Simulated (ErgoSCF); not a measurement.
# BF (SMILES [B]F), run twice

Aim: the vertical excitations of BF at HF/6-311++G**.

The calculation is run with ErgoSCF 3.8.

4 further runs of the same task are left out: 1 that didn't finish, 3 set aside as unsound or not needed.

## (1) The structure to begin with

BF has 2 atoms, charge 0, and is taken as a singlet. SMILES: `[B]F`. The shape is that of a GFN2-xTB optimisation.

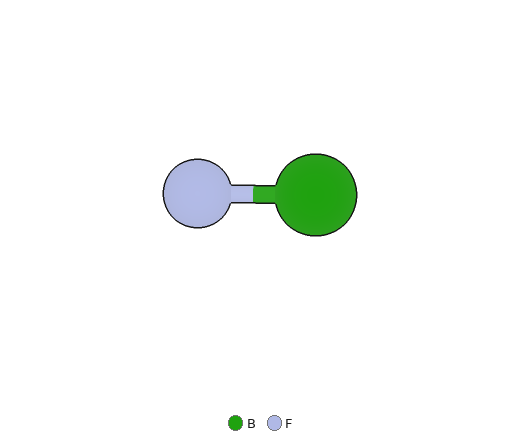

Viewed from a chosen angle; boron green, fluorine light blue.

## (2) The input as first written

Input file mol.xyz:

```xyz
2
BF
B      0.000000     0.000000     0.000000
F      0.000000     0.000000     1.244390
```

Input file job.ego:

```
set_nthreads(1)
molecule "mol.xyz"
scf.max_iterations = 1
spin_polarization = 0
tmpdir = "."
basis = "6-311++Gss"
lr.max_iterations = 30
scf.output_mulliken_pop = 1
charge = 0
scf.max_number_of_iterations = 71
get_excited_state "HF" 4
```

Launch:

```sh
$ ergo < job.ego
```

The log of the run:

```text
INMA ERGO version 3.8
ERMA Variable max_iterations not found.
```

Standard output:

```text
line 3: Unknown variable at 'max_iterations'
line 3: Aborted.
```

It took 0.02 s on 1 thread of Arm Neoverse V2, shared host.

## (3) Diagnosis

The input was rejected.

The log says `line 3: Unknown variable at 'max_iterations'`. The cause is that the input text is malformed or holds a word that the program doesn't know (`scf.max_iterations`).

## (4) Second attempt

Input file molecule.xyz:

```xyz
2

B      0.000000     0.000000     0.000000
F      0.000000     0.000000     1.244390
```

Input file run.inp:

```
# single point, BF
set_nthreads("env")
tmpdir = "."
basis = "6-311++Gss"
scf.output_mulliken_pop = 1
scf.max_number_of_iterations = 150
lr.max_iterations = 30
molecule "molecule.xyz"
get_excited_state "HF" 4
```

Launch:

```sh
$ ergo run.inp
```

The log of the run:

```text
[...]
INSC SCF_general constructor, number of basis functions: 44
[...]
INSC Energy   1 =        -54.90887383358
[...]
INDE PURIFICATION CONVERGED after 41 iterations
[...]
INDE PURIFICATION CONVERGED after 43 iterations
[...]
INDE PURIFICATION CONVERGED after 35 iterations
[...]
INDE PURIFICATION CONVERGED after 35 iterations
[...]
INDE E(LUMO) - E(HOMO) <=          0.47729103904 =         12.98775087723 eV
[...]
INSC Energy  12 =       -124.13908167933  ( diff     -0.000000000006111 )
[...]
RESC CONVERGED after  12 iterations.
RESC FINAL ENERGY:       -124.13908167933
[...]
INSC SCF: dipole_moment_x [atomic units] =       0.00000000
INSC SCF: dipole_moment_y [atomic units] =       0.00000000
INSC SCF: dipole_moment_z [atomic units] =       0.36124278
[...]
```

The script printed:

```text
Step  1: ssize:   8 |r|=     0.139342 shift=  0.280081
Step  2: ssize:  16 |r|=     0.168582 shift=  0.252351
Step  3: ssize:  24 |r|=     0.056772 shift=  0.232081
Step  4: ssize:  32 |r|=    0.0214006 shift=  0.230785
Step  5: ssize:  40 |r|=   0.00295014 shift=  0.230707
STATE 1 TRANSITION MOMENT:             -1.27229 ENERGY             6.277818 eV
STATE 2 TRANSITION MOMENT:             0.293868 ENERGY             6.277818 eV
STATE 3 TRANSITION MOMENT:         -4.01705e-13 ENERGY             8.583536 eV
STATE 4 TRANSITION MOMENT:         -1.70465e-13 ENERGY             8.800871 eV
STATE 1 TRANSITION MOMENT:             -0.29387 ENERGY             6.277818 eV
STATE 2 TRANSITION MOMENT:             -1.27228 ENERGY             6.277818 eV
STATE 3 TRANSITION MOMENT:          2.05059e-13 ENERGY             8.583536 eV
STATE 4 TRANSITION MOMENT:          3.28366e-13 ENERGY             8.800871 eV
STATE 1 TRANSITION MOMENT:          1.50241e-13 ENERGY             6.277818 eV
STATE 2 TRANSITION MOMENT:         -3.10957e-14 ENERGY             6.277818 eV
STATE 3 TRANSITION MOMENT:            -0.608085 ENERGY             8.583536 eV
STATE 4 TRANSITION MOMENT:             0.799348 ENERGY             8.800871 eV
Eigenvalue  1:     0.230705555 Tran.Mom.:      1.30578643
Eigenvalue  2:     0.230705563 Tran.Mom.:       1.3057797
Eigenvalue  3:     0.315439126 Tran.Mom.:     0.608085326
Eigenvalue  4:     0.323426043 Tran.Mom.:     0.799348496
```

Wall time 3.9 s (1 thread of Arm Neoverse V2, shared host); peak memory 0.26 GiB.

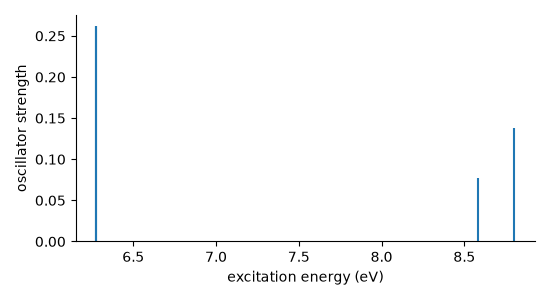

Vertical excitations as sticks.

The roots found:

```tsv
excited state	energy (eV)	strength
1	6.278	0.2622
2	6.278	0.2622
3	8.584	0.0778
4	8.801	0.1378
```

## (5) Results

Level: HF/6-311++G**.

| quantity | value |
| --- | --- |
| total energy | -124.13908 Eh |
| dipole moment | 0.92 D |
| lowest excitation energy | 6.28 eV |

In words: The brightest of the 4 transitions from the ground state lies at 6.28 eV (197 nm, f = 0.524, degenerate roots summed).
